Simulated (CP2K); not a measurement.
# C2HClF2 (SMILES FC(F)=CCl): revPBE-D3(BJ)/TZV2P-MOLOPT-PBE-GTH (core potential)

Aim: the energy change on altering one bond length of C2HClF2 at revPBE-D3(BJ)/TZV2P-MOLOPT-PBE-GTH (core potential), from 2 runs. 

The calculation is run with CP2K 2026.2.

## (1) Starting point

C2HClF2 has 6 atoms, charge 0, and is taken as a singlet. SMILES: `FC(F)=CCl`. The coordinates come from a PBE0-D4/def2-TZVP relaxation.

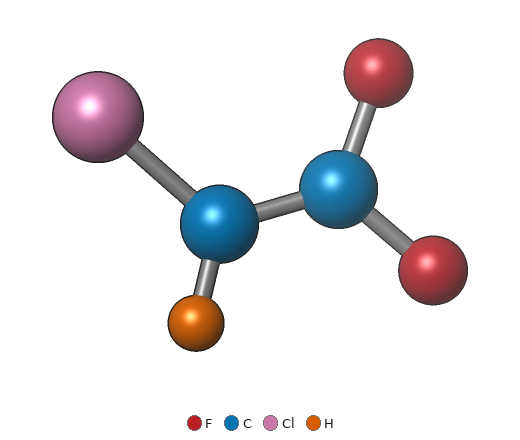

Viewed from a chosen angle; fluorine red, carbon blue, chlorine pink, hydrogen orange.

## (2) A single-point energy at revPBE-D3(BJ)/TZV2P-MOLOPT-PBE-GTH (core potential)

molecule.inp reads:

```
&GLOBAL
  PROJECT_NAME molecule
  RUN_TYPE ENERGY
  PRINT_LEVEL MEDIUM
&END GLOBAL

&FORCE_EVAL
  METHOD Quickstep
  &DFT
    BASIS_SET_FILE_NAME BASIS_MOLOPT_UZH
    POTENTIAL_FILE_NAME POTENTIAL_UZH
    &QS
      METHOD GPW
      EPS_DEFAULT 1.0E-10
    &END QS
    &MGRID
      CUTOFF 400
      REL_CUTOFF 50
      NGRIDS 4
    &END MGRID
    ! cluster boundary conditions
    &POISSON
      PERIODIC NONE
      POISSON_SOLVER MULTIPOLE
    &END POISSON
    ! SCF settings
    &SCF
      SCF_GUESS ATOMIC
      EPS_SCF 1.0E-06
      MAX_SCF 150
      ADDED_MOS 10
      &DIAGONALIZATION
        ALGORITHM STANDARD
      &END DIAGONALIZATION
      &MIXING
        METHOD PULAY_MIXING
        ALPHA 0.4
        NBUFFER 8
      &END MIXING
    &END SCF
    &XC
      &XC_FUNCTIONAL
        &PBE
          PARAMETRIZATION REVPBE
        &END PBE
      &END XC_FUNCTIONAL
      &VDW_POTENTIAL
        POTENTIAL_TYPE PAIR_POTENTIAL
        &PAIR_POTENTIAL
          TYPE DFTD3(BJ)
          PARAMETER_FILE_NAME dftd3.dat
          REFERENCE_FUNCTIONAL revPBE
          R_CUTOFF 15
        &END PAIR_POTENTIAL
      &END VDW_POTENTIAL
    &END XC
    ! extra output
    &PRINT
      &MOMENTS
        PERIODIC F
        REFERENCE COM
        MAX_MOMENT 1
      &END MOMENTS
      &MO ON
        ENERGIES T
        OCCUPATION_NUMBERS T
        NDIGITS 6
        &EACH
          QS_SCF 0
        &END EACH
        ADD_LAST NUMERIC
      &END MO
      &HIRSHFELD OFF
      &END HIRSHFELD
    &END PRINT
  &END DFT
  ! structure
  &SUBSYS
    ! box in angstrom
    &CELL
      ABC 8.9 10.1 9.9
      PERIODIC NONE
    &END CELL
    &COORD
      UNIT bohr
      F      1.7026621    -1.5313963     2.5360880
      C      0.5057852    -1.0624040     0.4164389
      F      0.3637912    -3.0852047    -0.9878165
      C     -0.4126406     1.1844236    -0.1635558
      Cl    -1.9634443     1.7506990    -2.9330439
      H     -0.1961536     2.7438823     1.1318893
    &END COORD
    &TOPOLOGY
      &CENTER_COORDINATES
      &END CENTER_COORDINATES
    &END TOPOLOGY
    &KIND F
      BASIS_SET TZV2P-MOLOPT-PBE-GTH-q7
      POTENTIAL GTH-PBE-q7
    &END KIND
    &KIND C
      BASIS_SET TZV2P-MOLOPT-PBE-GTH-q4
      POTENTIAL GTH-PBE-q4
    &END KIND
    &KIND Cl
      BASIS_SET TZV2P-MOLOPT-PBE-GTH-q7
      POTENTIAL GTH-PBE-q7
    &END KIND
    &KIND H
      BASIS_SET TZV2P-MOLOPT-PBE-GTH-q1
      POTENTIAL GTH-PBE-q1
    &END KIND
  &END SUBSYS
&END FORCE_EVAL
```

Run with:

```sh
$ OMP_NUM_THREADS=1 cp2k.psmp -i molecule.inp -o molecule.out
```

What it wrote:

```text
CP2K| version string:                                       CP2K version 2026.2
[...]
 GLOBAL| Method name                                                        CP2K
[...]
 GLOBAL| Run type                                                         ENERGY
[...]
 DFT| Spin restricted Kohn-Sham (RKS) calculation                            RKS
 DFT| Multiplicity                                                             1
[...]
 DFT| Charge                                                                   0
[...]
 FUNCTIONAL| PBE:
[...]
 QS| Method:                                                                 GPW
[...]
 QS| Density cutoff [a.u.]:                                                200.0
[...]
 QS| Relative density cutoff [a.u.]:                                        25.0
[...]
                             - Atoms:                                          6
[...]
                             - Spherical basis functions:                    159
[...]
 Number of electrons:                                                         30
[...]
     1 NoMix/Diag. 0.40E+00    1.1     0.78157871       -75.5469355366 -7.55E+01
[...]
    19 Pulay/Diag. 0.40E+00    1.3     0.00000045       -75.4834340484  5.06E-06
  *** SCF run converged in    19 steps ***
[...]
  Overlap energy of the core charge distribution:               0.00000165552724
  Self energy of the core charge distribution:               -190.47797147259834
  Core Hamiltonian energy:                                     52.94487235703068
  Hartree energy:                                              78.20693643557101
  Exchange-correlation energy:                                -16.14684488062331
  Dispersion energy:                                           -0.01042814331699
  Total energy:                                               -75.48343404840973
[...]
                     Mulliken Population Analysis
 #  Atom  Element  Kind  Atomic population                           Net charge
       1     F        1          7.256559                             -0.256559
       2     C        2          3.457800                              0.542200
       3     F        1          7.246794                             -0.246794
       4     C        2          3.800782                              0.199218
       5     Cl       3          7.272015                             -0.272015
       6     H        4          0.966050                              0.033950
 # Total charge                             30.000000                 -0.000000
[...]
  Dipole moment [Debye]
    X=  0.1847730E+00 Y=  0.6120910E+00 Z=  0.6952825E+00  Total=      0.9445709
 ENERGY| Total FORCE_EVAL ( QS ) energy [hartree]            -75.483434048409734
[...]
```

It took 26 s on 1 thread of Arm Neoverse V1, shared host; peak memory 1.2 GiB.

## (3) The distorted shape

run.inp reads:

```
&GLOBAL
 PROJECT_NAME run
 RUN_TYPE ENERGY
 PRINT_LEVEL MEDIUM
&END GLOBAL

&FORCE_EVAL
 METHOD QUICKSTEP
 &DFT
  BASIS_SET_FILE_NAME BASIS_MOLOPT_UZH
  POTENTIAL_FILE_NAME POTENTIAL_UZH
  &QS
   METHOD GPW
   EPS_DEFAULT 1.0E-10
  &END QS
  &MGRID
   CUTOFF 400
   REL_CUTOFF 50
   NGRIDS 4
  &END MGRID
  &POISSON
   PERIODIC NONE
   POISSON_SOLVER MULTIPOLE
  &END POISSON
  &SCF
   SCF_GUESS ATOMIC
   EPS_SCF 1.0E-06
   MAX_SCF 50
   &OT
    MINIMIZER DIIS
    PRECONDITIONER FULL_ALL
   &END OT
   &OUTER_SCF
    EPS_SCF 1.0E-06
    MAX_SCF 8
   &END OUTER_SCF
  &END SCF
  &XC
   &XC_FUNCTIONAL
    &PBE
     PARAMETRIZATION REVPBE
    &END PBE
   &END XC_FUNCTIONAL
   &VDW_POTENTIAL
    POTENTIAL_TYPE PAIR_POTENTIAL
    &PAIR_POTENTIAL
     TYPE DFTD3(BJ)
     PARAMETER_FILE_NAME dftd3.dat
     REFERENCE_FUNCTIONAL revPBE
     R_CUTOFF 15
    &END PAIR_POTENTIAL
   &END VDW_POTENTIAL
  &END XC
  &PRINT
   &MOMENTS
    PERIODIC F
    REFERENCE COM
    MAX_MOMENT 1
   &END MOMENTS
   &MO_CUBES
    NLUMO 3
    NHOMO -1
    WRITE_CUBE F
   &END MO_CUBES
   &HIRSHFELD OFF
   &END HIRSHFELD
  &END PRINT
 &END DFT
 &SUBSYS
  &CELL
   ABC 9 10.3 9.9
   PERIODIC NONE
  &END CELL
  &COORD
   UNIT bohr
   F      1.8404118    -1.8683854     2.6230778
   C      0.6435349    -1.3993932     0.5034287
   F      0.5015409    -3.4221939    -0.9008268
   C     -0.4126406     1.1844236    -0.1635558
   Cl    -1.9634443     1.7506990    -2.9330439
   H     -0.1961536     2.7438823     1.1318893
  &END COORD
  &TOPOLOGY
   &CENTER_COORDINATES
   &END CENTER_COORDINATES
  &END TOPOLOGY
  &KIND F
   BASIS_SET TZV2P-MOLOPT-PBE-GTH-q7
   POTENTIAL GTH-PBE-q7
  &END KIND
  &KIND C
   BASIS_SET TZV2P-MOLOPT-PBE-GTH-q4
   POTENTIAL GTH-PBE-q4
  &END KIND
  &KIND Cl
   BASIS_SET TZV2P-MOLOPT-PBE-GTH-q7
   POTENTIAL GTH-PBE-q7
  &END KIND
  &KIND H
   BASIS_SET TZV2P-MOLOPT-PBE-GTH-q1
   POTENTIAL GTH-PBE-q1
  &END KIND
 &END SUBSYS
&END FORCE_EVAL
```

Run with:

```sh
$ OMP_NUM_THREADS=1 cp2k.psmp -i run.inp -o run.out
```

What it wrote (excerpt; [...] marks lines left out):

```text
CP2K| version string:                                       CP2K version 2026.2
[...]
 GLOBAL| Method name                                                        CP2K
[...]
 GLOBAL| Run type                                                         ENERGY
[...]
 DFT| Spin restricted Kohn-Sham (RKS) calculation                            RKS
 DFT| Multiplicity                                                             1
[...]
 DFT| Charge                                                                   0
[...]
 FUNCTIONAL| PBE:
[...]
 QS| Method:                                                                 GPW
[...]
 QS| Density cutoff [a.u.]:                                                200.0
[...]
 QS| Relative density cutoff [a.u.]:                                        25.0
[...]
                             - Atoms:                                          6
[...]
                             - Spherical basis functions:                    159
[...]
 Number of electrons:                                                         30
[...]
     1 OT DIIS     0.15E+00    1.1     0.13093280       -72.6364597668 -7.26E+01
[...]
    29 OT DIIS     0.15E+00    1.1     0.00000083       -75.4594387841 -2.06E-10
  *** SCF run converged in    29 steps ***
[...]
  Overlap energy of the core charge distribution:               0.00000047158467
  Self energy of the core charge distribution:               -190.47797147259834
  Core Hamiltonian energy:                                     52.56367863241938
  Hartree energy:                                              78.50145749486076
  Exchange-correlation energy:                                -16.03657700089443
  Dispersion energy:                                           -0.01002690951070
  Total energy:                                               -75.45943878413864
[...]
                     Mulliken Population Analysis
 #  Atom  Element  Kind  Atomic population                           Net charge
       1     F        1          7.241268                             -0.241268
       2     C        2          3.459842                              0.540158
       3     F        1          7.231800                             -0.231800
[...]
  Dipole moment [Debye]
    X=  0.2285195E+00 Y=  0.4029449E+00 Z=  0.6694961E+00  Total=      0.8141319
[...]
 HOMO - LUMO gap [eV] :    3.843835
 ENERGY| Total FORCE_EVAL ( QS ) energy [hartree]            -75.459438784138641
[...]
```

It took 36 s on 1 thread of Arm Neoverse V1, shared host; peak memory 0.76 GiB.

## (4) Results

At revPBE-D3(BJ)/TZV2P-MOLOPT-PBE-GTH (core potential):

| quantity | value |
| --- | --- |
| first shape: total energy | -75.48343 Eh |
| first shape: dipole moment | 0.94 D |
| first shape: HOMO energy | -6.09 eV |
| first shape: LUMO energy | -0.82 eV |
| first shape: HOMO–LUMO gap | 5.27 eV |
| first shape: dispersion energy | -27.38 kJ/mol |
| distorted shape: total energy | -75.45944 Eh |
| distorted shape: dipole moment | 0.81 D |
| distorted shape: HOMO energy | -5.59 eV |
| distorted shape: LUMO energy | -1.75 eV |
| distorted shape: HOMO–LUMO gap | 3.84 eV |
| distorted shape: dispersion energy | -26.33 kJ/mol |
| energy change with the C2–C4 bond stretched from 1.321 to 1.519 Å | 0.653 eV |

In words: With the C2–C4 bond stretched from 1.321 to 1.519 Å the energy rises by 0.65 eV (15.1 kcal/mol). The first shape isn't relaxed at this level, so the change isn't measured from a minimum.
